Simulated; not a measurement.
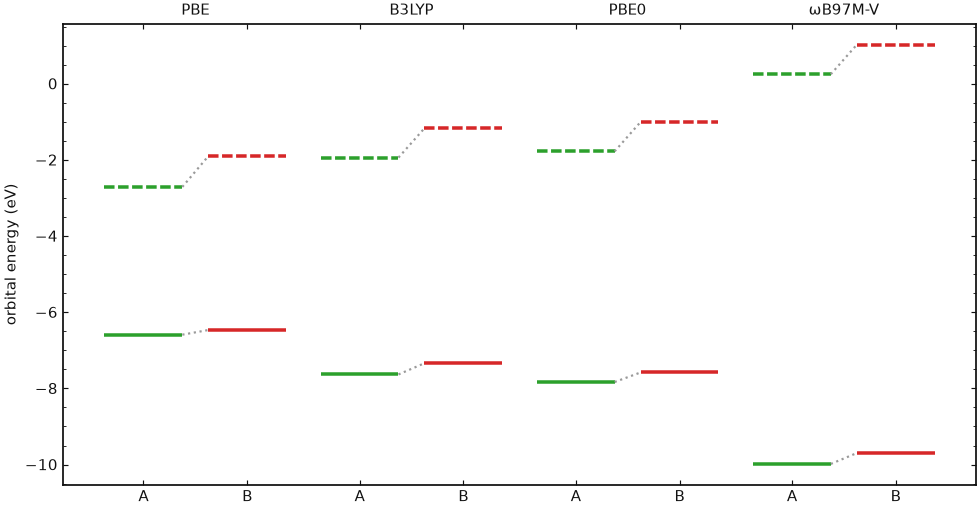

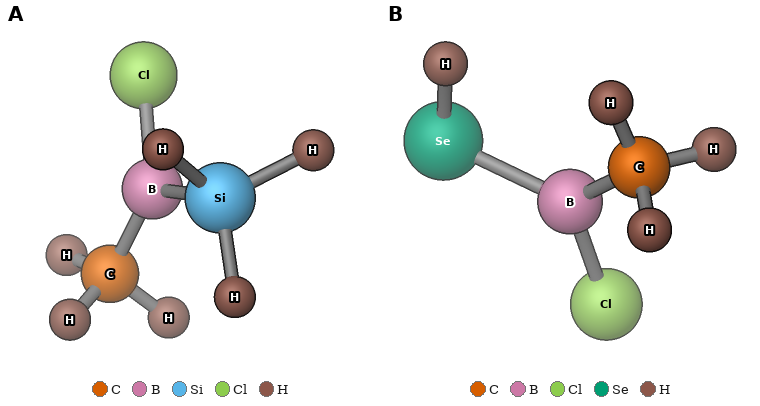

One change: A, CH₆BClSi (SMILES CB([SiH3])Cl), becomes B, CH₄BClSe (SMILES CB(Cl)[SeH]). SiH₃ on B is replaced by SeH. HOMO (solid) and LUMO (dashed) computed in def2-TZVPP at PBE0-D4/def2-TZVP geometries, both minima by their frequencies, gas phase. Empty levels above zero depend strongly on the basis.

**What does the change do to HOMO and LUMO?**

PBE: the HOMO rises by 0.12 eV, the LUMO rises by 0.81 eV, and the separation goes from 3.88 to 4.56 eV. B3LYP: the HOMO rises by 0.29 eV, the LUMO rises by 0.77 eV, and the separation goes from 5.69 to 6.17 eV. PBE0: the HOMO rises by 0.25 eV, the LUMO rises by 0.77 eV, and the separation goes from 6.06 to 6.58 eV. ωB97M-V: the HOMO rises by 0.28 eV, the LUMO rises by 0.77 eV, and the separation goes from 10.23 to 10.72 eV.

**Do the functionals agree on the effect?**

They agree on the direction for both levels; the HOMO shift lies between 0.12 and 0.29 eV and the LUMO shift between 0.77 and 0.81 eV, while the separations themselves differ by up to 6.4 eV between functionals.
